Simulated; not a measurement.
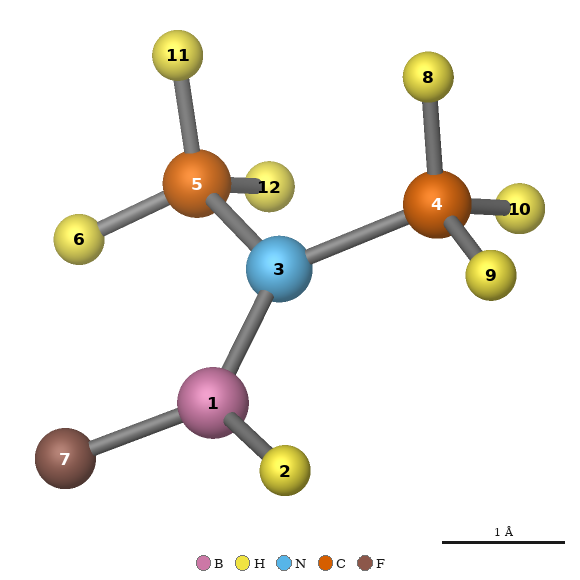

Orthographic view with a scale bar. The geometry was computed by an optimisation with PBE0-D4/def2-TZVP.

Write Cartesian coordinates in Å in the frame of the picture: x to the right, y up, z towards the viewer, origin at the mean of the atomic positions.

```xyz
12
C2H7BFN
B   -0.61  -1.23   0.74
H   -0.01  -1.79   1.62
N   -0.06  -0.13   0.08
C    1.23   0.40   0.42
C   -0.74   0.57  -0.98
H   -1.70   0.11  -1.18
F   -1.82  -1.69   0.39
H    1.16   1.44   0.74
H    1.68  -0.19   1.23
H    1.91   0.36  -0.44
H   -0.90   1.62  -0.72
H   -0.14   0.54  -1.90
```

Run time: the PBE0-D4/def2-TZVP run behind this (12 atoms in its input) took 57 s on 4 threads of Arm Neoverse V1. The host was shared, and the program was a development build.
